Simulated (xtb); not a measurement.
**Geometry relaxation, with input and output: C$_{4}$H$_{9}$P (part 4 of 4)**

The same run, continued: C$_{4}$H$_{9}$P; GFN2-xTB (xtb 6.7.1 later snapshot). 

Geometry of the input (Å):
```
C  -1.1609  1.3284  -0.1018
C  -0.3311  0.2961  0.7181
C  1.0601  -0.0203  0.0208
C  0.6931  -1.2494  -0.7149
P  -0.8369  -1.5068  0.2959
H  -2.1258  1.4869  0.2009
H  -0.6409  2.3419  -0.0467
H  -1.1470  1.0859  -1.1999
H  -0.2284  0.5877  1.7075
H  1.9461  -0.2053  0.8109
H  1.4966  0.8791  -0.6747
H  1.3330  -2.1572  -0.7807
H  0.3598  -1.0305  -1.6654
H  -0.1177  -1.9979  1.5149
```

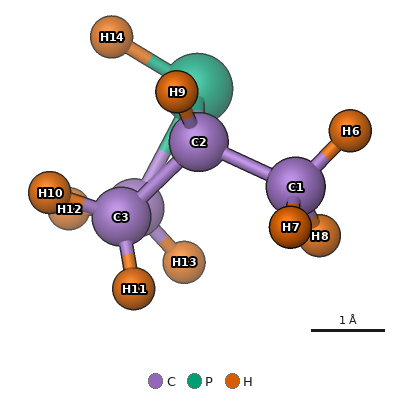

The geometry at step 6 of the log (ball-and-stick view, seen at a tilt; atoms are numbered from 1 in the order of the input).

### Trajectory as extended XYZ (Å, eV, eV/Å), 12 frames, from step=0 to step=11
```
14
Properties=species:S:1:pos:R:3 step=0 energy=-424.93079
C    -1.1609    1.3284   -0.1018
C    -0.3311    0.2961    0.7181
C     1.0601   -0.0203    0.0208
C     0.6931   -1.2494   -0.7149
P    -0.8369   -1.5068    0.2959
H    -2.1258    1.4869    0.2009
H    -0.6409    2.3419   -0.0467
H    -1.1470    1.0859   -1.1999
H    -0.2284    0.5877    1.7075
H     1.9461   -0.2053    0.8109
H     1.4966    0.8791   -0.6747
H     1.3330   -2.1572   -0.7807
H     0.3598   -1.0305   -1.6654
H    -0.1177   -1.9979    1.5149
14
Properties=species:S:1:pos:R:3 step=1 energy=-425.69669
C    -1.1173    1.3403   -0.1195
C    -0.2974    0.3091    0.6641
C     1.0853   -0.0013    0.0205
C     0.6716   -1.2516   -0.7120
P    -0.8447   -1.4935    0.3543
H    -2.1246    1.4505    0.2282
H    -0.6303    2.3331   -0.0450
H    -1.1409    1.0716   -1.1864
H    -0.2377    0.5893    1.6999
H     1.8825   -0.1855    0.7948
H     1.4782    0.8366   -0.6333
H     1.3492   -2.1174   -0.7597
H     0.3508   -1.0282   -1.7132
H    -0.1249   -2.0143    1.4923
14
Properties=species:S:1:pos:R:3 step=2 energy=-425.79872
C    -1.0849    1.3303   -0.1214
C    -0.2785    0.3103    0.6610
C     1.0874    0.0169    0.0185
C     0.6661   -1.2551   -0.7162
P    -0.8629   -1.4695    0.3500
H    -2.1075    1.3997    0.2594
H    -0.6248    2.3112   -0.0411
H    -1.1367    1.0653   -1.1741
H    -0.2471    0.5843    1.7210
H     1.8299   -0.1910    0.7693
H     1.4652    0.7944   -0.6192
H     1.3707   -2.0889   -0.7372
H     0.3595   -1.0416   -1.7445
H    -0.1366   -1.9276    1.4594
14
Properties=species:S:1:pos:R:3 step=3 energy=-425.81319
C    -1.0900    1.3411   -0.1244
C    -0.2789    0.3222    0.6544
C     1.0913    0.0149    0.0220
C     0.6652   -1.2554   -0.7179
P    -0.8548   -1.4631    0.3636
H    -2.1076    1.4044    0.2646
H    -0.6308    2.3259   -0.0520
H    -1.1481    1.0621   -1.1755
H    -0.2425    0.6037    1.7095
H     1.8331   -0.2087    0.7908
H     1.4659    0.8087   -0.6254
H     1.3698   -2.0870   -0.7309
H     0.3582   -1.0460   -1.7453
H    -0.1310   -1.9840    1.4514
14
Properties=species:S:1:pos:R:3 step=4 energy=-425.81577
C    -1.0945    1.3369   -0.1220
C    -0.2798    0.3178    0.6554
C     1.0906    0.0120    0.0211
C     0.6634   -1.2566   -0.7234
P    -0.8596   -1.4628    0.3545
H    -2.1084    1.4023    0.2711
H    -0.6325    2.3220   -0.0532
H    -1.1556    1.0571   -1.1734
H    -0.2388    0.6018    1.7089
H     1.8393   -0.2068    0.7862
H     1.4834    0.8119   -0.6140
H     1.3679   -2.0873   -0.7287
H     0.3623   -1.0488   -1.7522
H    -0.1377   -1.9609    1.4545
14
Properties=species:S:1:pos:R:3 step=5 energy=-425.81652
C    -1.0940    1.3373   -0.1223
C    -0.2789    0.3190    0.6563
C     1.0902    0.0138    0.0217
C     0.6637   -1.2560   -0.7231
P    -0.8604   -1.4597    0.3542
H    -2.1063    1.4024    0.2748
H    -0.6322    2.3219   -0.0569
H    -1.1585    1.0570   -1.1727
H    -0.2381    0.6042    1.7103
H     1.8361   -0.2092    0.7853
H     1.4804    0.8100   -0.6146
H     1.3690   -2.0855   -0.7234
H     0.3657   -1.0506   -1.7534
H    -0.1368   -1.9658    1.4487
14
Properties=species:S:1:pos:R:3 step=6 energy=-425.81667
C    -1.0945    1.3375   -0.1217
C    -0.2775    0.3189    0.6561
C     1.0911    0.0148    0.0213
C     0.6648   -1.2551   -0.7255
P    -0.8603   -1.4578    0.3516
H    -2.1034    1.4036    0.2819
H    -0.6312    2.3216   -0.0615
H    -1.1650    1.0533   -1.1705
H    -0.2366    0.6057    1.7099
H     1.8344   -0.2119    0.7861
H     1.4784    0.8117   -0.6147
H     1.3697   -2.0842   -0.7187
H     0.3723   -1.0527   -1.7572
H    -0.1424   -1.9667    1.4478
14
Properties=species:S:1:pos:R:3 step=7 energy=-425.81673
C    -1.0958    1.3385   -0.1214
C    -0.2785    0.3195    0.6561
C     1.0905    0.0152    0.0216
C     0.6649   -1.2555   -0.7246
P    -0.8626   -1.4563    0.3498
H    -2.1023    1.4072    0.2859
H    -0.6297    2.3217   -0.0647
H    -1.1700    1.0517   -1.1692
H    -0.2375    0.6064    1.7098
H     1.8357   -0.2098    0.7848
H     1.4800    0.8120   -0.6140
H     1.3696   -2.0849   -0.7137
H     0.3761   -1.0556   -1.7572
H    -0.1404   -1.9714    1.4416
14
Properties=species:S:1:pos:R:3 step=8 energy=-425.81681
C    -1.0956    1.3382   -0.1210
C    -0.2788    0.3187    0.6559
C     1.0904    0.0150    0.0212
C     0.6658   -1.2557   -0.7245
P    -0.8619   -1.4578    0.3490
H    -2.1024    1.4086    0.2862
H    -0.6285    2.3209   -0.0641
H    -1.1703    1.0527   -1.1691
H    -0.2381    0.6039    1.7100
H     1.8365   -0.2077    0.7846
H     1.4788    0.8121   -0.6155
H     1.3704   -2.0856   -0.7150
H     0.3767   -1.0554   -1.7570
H    -0.1431   -1.9692    1.4442
14
Properties=species:S:1:pos:R:3 step=9 energy=-425.81683
C    -1.0955    1.3387   -0.1206
C    -0.2789    0.3184    0.6554
C     1.0904    0.0152    0.0208
C     0.6668   -1.2561   -0.7242
P    -0.8622   -1.4581    0.3476
H    -2.1016    1.4109    0.2884
H    -0.6269    2.3208   -0.0652
H    -1.1727    1.0520   -1.1682
H    -0.2384    0.6025    1.7098
H     1.8364   -0.2065    0.7846
H     1.4768    0.8126   -0.6163
H     1.3714   -2.0859   -0.7135
H     0.3788   -1.0566   -1.7574
H    -0.1446   -1.9691    1.4435
14
Properties=species:S:1:pos:R:3 step=10 energy=-425.81684
C    -1.0957    1.3392   -0.1200
C    -0.2794    0.3182    0.6551
C     1.0901    0.0159    0.0204
C     0.6680   -1.2563   -0.7241
P    -0.8622   -1.4584    0.3461
H    -2.1006    1.4143    0.2917
H    -0.6247    2.3203   -0.0673
H    -1.1766    1.0515   -1.1670
H    -0.2390    0.6010    1.7098
H     1.8367   -0.2046    0.7838
H     1.4758    0.8126   -0.6175
H     1.3729   -2.0858   -0.7110
H     0.3818   -1.0583   -1.7581
H    -0.1472   -1.9710    1.4429
14
Properties=species:S:1:pos:R:3 step=11 energy=-425.81685
C    -1.0960    1.3392   -0.1198
C    -0.2795    0.3180    0.6550
C     1.0901    0.0159    0.0204
C     0.6683   -1.2566   -0.7240
P    -0.8627   -1.4582    0.3451
H    -2.1004    1.4155    0.2929
H    -0.6241    2.3199   -0.0679
H    -1.1780    1.0514   -1.1666
H    -0.2390    0.6005    1.7098
H     1.8367   -0.2042    0.7841
H     1.4755    0.8129   -0.6179
H     1.3734   -2.0859   -0.7099
H     0.3829   -1.0591   -1.7582
H    -0.1473   -1.9707    1.4420
```

### Results in brief

- outcome: converged
- electrons treated: 30
- total energy: −15.648480 hartree
- dispersion energy: −0.008942 hartree
- basis functions: 35
- HOMO: −10.31 eV
- LUMO: −5.49 eV
- zero-point energy: 0.118595 hartree
- dipole moment: 1.48 D
- wavenumbers, lowest and highest: 138 and 3027 cm⁻¹
- hardware: 1 thread of Arm Neoverse V1, 24 GiB of memory available, shared host
- peak memory: 0.073 GiB

### Remarks

Settings noted for this run: method = gfn2-xtb; task = optfreq; opt_level = vtight; x = {}; partner = base.

Timing: the xtb run behind this (14 atoms in its input) needed 0.41 s (wall time) on one thread of Arm Neoverse V1. Command: `xtb struc.xyz -I xcontrol --ohess vtight > struc.out 2> xtb.err`. The machine was shared with other jobs.
